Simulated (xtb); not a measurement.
**One shape, several levels: C4H7O− (SMILES [O-]C1CCC1)**

Wanted: a comparison of 3 runs (GFN-FF, GFN0-xTB, GFN1-xTB) of C4H7O−. 

The calculation is run with xtb 6.7.1.

6 further runs of the same task are left out: 1 that didn't finish, 5 set aside as unsound or not needed.

## (1) The system as given

C4H7O− has 12 atoms, charge -1, and is taken as a singlet. As SMILES, `[O-]C1CCC1`. Geometry: relaxed at GFN2-xTB.

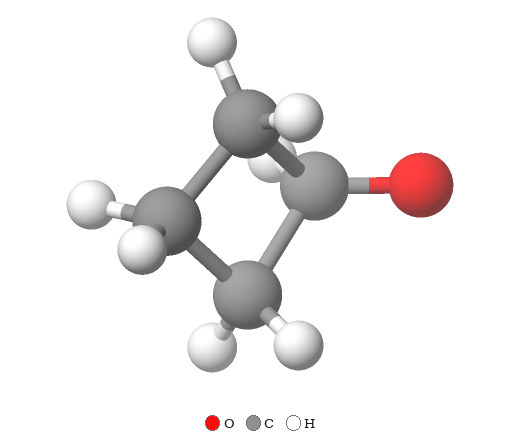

The structure, seen from a chosen angle (oxygen red, carbon grey, hydrogen white).

## (2) Energy and gradient at GFN-FF (run 1)

Input file coord:

```
$coord
     -3.190783664169     -1.999443623422     -2.083517538706  o
     -1.942279408152     -0.857387640004     -0.346103339725  c
      0.798825027402     -1.844920718211      0.524342307800  c
      1.692759970656      0.893613689813      0.677674685552  c
     -0.553916521650      1.792102873028     -0.893670381597  c
     -3.028002655794     -0.537721568762      1.509928968098  h
      0.918387999307     -2.958914268678      2.262096657483  h
      1.700432258722     -2.881870134577     -1.010852298585  h
      1.617435487328      1.621025966965      2.612773134430  h
      3.578782232078      1.294934826900     -0.091443847171  h
     -0.099153929759      1.955091751277     -2.896666690133  h
     -1.492486795968      3.523526640193     -0.264580554709  h
$end
```

Run with:

```console
$ xtb coord --chrg -1 --grad --gff --parallel 1 | tee coord.out
```

Log:

```text
* xtb version 6.7.1
[...]
         ::                     SUMMARY                     ::
         :::::::::::::::::::::::::::::::::::::::::::::::::::::
         :: total energy              -2.918614482379 Eh    ::
         :: gradient norm              0.110643149115 Eh/a0 ::
         ::.................................................::
         :: bond energy               -1.871016478073 Eh    ::
         :: angle energy               0.019313244416 Eh    ::
         :: torsion energy             0.011656355455 Eh    ::
         :: repulsion energy           0.120518099796 Eh    ::
         :: electrostat energy        -1.193228907787 Eh    ::
         :: dispersion energy         -0.005992685785 Eh    ::
         :: HB energy                  0.000000000000 Eh    ::
         :: XB energy                  0.000000000000 Eh    ::
         :: bonded atm energy          0.000135889600 Eh    ::
         :: external energy            0.000000000000 Eh    ::
         :: add. restraining           0.000000000000 Eh    ::
         :: total charge              -1.000000000000 e     ::
[...]
molecular dipole:
                 x           y           z       tot (Debye)
 q only:        1.259       0.824       0.912       4.472
           -------------------------------------------------
          | TOTAL ENERGY               -2.918614482379 Eh   |
          | GRADIENT NORM               0.110643149115 Eh/α |
           -------------------------------------------------
########################################################################
[WARNING] Runtime exception occurred
-1- gfnff_setup: Could not read topology file.
########################################################################
[...]
```

Standard error:

```text
normal termination of xtb
```

Wall time 0.017 s (1 thread of Intel Xeon 6975P-C (Granite Rapids), shared host).

## (3) Energy and gradient at GFN0-xTB (run 2)

Input file input.xyz:

```xyz
12

O     -1.68849    -1.05806    -1.10255
C     -1.02781    -0.45371    -0.18315
C      0.42272    -0.97629     0.27747
C      0.89577     0.47288     0.35861
C     -0.29312     0.94834    -0.47291
H     -1.60235    -0.28455     0.79902
H      0.48599    -1.56579     1.19705
H      0.89983    -1.52502    -0.53492
H      0.85591     0.85781     1.38262
H      1.89381     0.68525    -0.04839
H     -0.05247     1.03459    -1.53285
H     -0.78979     1.86457    -0.14001
```

Run with:

```console
$ xtb input.xyz -c -1 --grad --gfn 0 -P 1 > out.txt
```

Log:

```text
* xtb version 6.7.1
[...]
          :  # basis functions                  34          :
[...]
          :  # electrons                        30          :
[...]
 Zeroth order Hamiltonian       ...        0 min,  0.000 sec ( 11.257%)
[...]
         ::                     SUMMARY                     ::
         :::::::::::::::::::::::::::::::::::::::::::::::::::::
         :: total energy             -17.037558751431 Eh    ::
         :: gradient norm              0.084971247229 Eh/a0 ::
         :: HOMO-LUMO gap              7.045688909199 eV    ::
         ::.................................................::
         :: H0 energy                -16.014322659834 Eh    ::
         :: repulsion energy           0.181175309027 Eh    ::
         :: electrostat energy        -1.188092516137 Eh    ::
         :: -> Gsolv                   0.000000000000 Eh    ::
         ::    -> Gsasa                0.000000000000 Eh    ::
         ::    -> Gshift               0.000000000000 Eh    ::
         :: dispersion energy         -0.003480886346 Eh    ::
         :: short-range corr.         -0.012837998142 Eh    ::
         :: add. restraining           0.000000000000 Eh    ::
         :: total charge              -1.000000000000 e     ::
         :::::::::::::::::::::::::::::::::::::::::::::::::::::
[...]
        15        2.0000           -0.4023146             -10.9475 (HOMO)
        16                         -0.1433903              -3.9018 (LUMO)
[...]
     #   Z          covCN         q      C6AA      α(0)
     1   8 O        0.855    -0.792    31.261     7.502
     2   6 C        3.829     0.505    15.396     5.652
     3   6 C        3.944    -0.231    28.020     7.616
     4   6 C        3.936    -0.144    25.980     7.334
     5   6 C        3.944    -0.231    28.021     7.616
     6   1 H        0.912    -0.096     5.431     3.645
     7   1 H        0.924    -0.015     3.326     2.852
     8   1 H        0.924     0.031     2.579     2.511
     9   1 H        0.924    -0.018     3.399     2.883
    10   1 H        0.923    -0.023     3.493     2.923
    11   1 H        0.924     0.030     2.580     2.512
    12   1 H        0.924    -0.015     3.326     2.852
[...]
          | TOTAL ENERGY              -17.037558751431 Eh   |
          | GRADIENT NORM               0.084971247229 Eh/α |
          | HOMO-LUMO GAP               7.045688909199 eV   |
           -------------------------------------------------
[...]
```

Standard error:

```text
normal termination of xtb
```

Run time: 0.021 s. Hardware: 1 thread of Intel Xeon 6975P-C (Granite Rapids), shared host.

## (4) Energy and gradient at GFN1-xTB (run 3)

coord is that of step 2.

Run with:

```console
$ xtb coord --json --gfn 1 --grad -c -1 > run.log
```

Log:

```text
* xtb version 6.7.1
[...]
          :  # basis functions                  34          :
[...]
          :  # electrons                        30          :
[...]
          :  Hamiltonian                  GFN1-xTB          :
[...]
          :  net charge                         -1          :
          :  unpaired electrons                  0          :
[...]
   *** convergence criteria satisfied after 9 iterations ***
[...]
         ::                     SUMMARY                     ::
         :::::::::::::::::::::::::::::::::::::::::::::::::::::
         :: total energy             -17.114783169906 Eh    ::
         :: gradient norm              0.025365669170 Eh/a0 ::
         :: HOMO-LUMO gap              5.476870123438 eV    ::
         ::.................................................::
         :: SCC energy               -17.280382419776 Eh    ::
         :: -> electrostatic           0.207214890337 Eh    ::
         :: repulsion energy           0.169182601684 Eh    ::
         :: dispersion energy         -0.003583351815 Eh    ::
         :: halogen bond corr.         0.000000000000 Eh    ::
         :: add. restraining           0.000000000000 Eh    ::
         :: total charge              -1.000000000000 e     ::
         :::::::::::::::::::::::::::::::::::::::::::::::::::::
[...]
        15        2.0000           -0.1452491              -3.9524 (HOMO)
        16                          0.0560222               1.5244 (LUMO)
[...]
     #   Z sym  total        # sym  WBO       # sym  WBO       # sym  WBO
 ---------------------------------------------------------------------------
     1   8 o    1.541 --     2 c    1.260
     2   6 c    3.966 --     1 o    1.260     6 h    0.932     3 c    0.879
                             5 c    0.879
     3   6 c    3.961 --     4 c    1.009     7 h    0.984     8 h    0.983
                             2 c    0.879
     4   6 c    3.993 --     3 c    1.009     5 c    1.009     9 h    0.984
                            10 h    0.983
     5   6 c    3.961 --     4 c    1.009    12 h    0.984    11 h    0.983
                             2 c    0.879
     6   1 h    1.016 --     2 c    0.932
     7   1 h    1.014 --     3 c    0.984
     8   1 h    1.021 --     3 c    0.983
     9   1 h    1.014 --     4 c    0.984
[...]
          | TOTAL ENERGY              -17.114783169906 Eh   |
          | GRADIENT NORM               0.025365669170 Eh/α |
          | HOMO-LUMO GAP               5.476870123438 eV   |
           -------------------------------------------------
[...]
```

Standard error:

```text
normal termination of xtb
```

Wall time 0.025 s (1 thread of Intel Xeon 6975P-C (Granite Rapids), shared host).

## (5) All runs side by side

```tsv
run	level	energy (Eh)	dispersion energy (kJ/mol)	largest force (eV/Å)	wall time
1	GFN-FF	-2.918614	-15.73	4.724	0.017 s
2	GFN0-xTB	-17.037559	-9.14	3.595	0.021 s
3	GFN1-xTB	-17.114783	-9.41	0.867	0.025 s
```

## (6) Results

| quantity | value |
| --- | --- |
| run 3: total energy | -17.11478 Eh |
| run 3: HOMO energy | -3.95 eV |
| run 3: LUMO energy | 1.52 eV |
| run 3: HOMO–LUMO gap | 5.48 eV |
| run 3: dispersion energy | -9.41 kJ/mol |
| run 3: largest force on an atom | 0.867 eV/Å |

Force-field and semi-empirical energies have zeros of their own, so their totals don't compare. All runs together took 0.063 s, the longest 0.025 s.
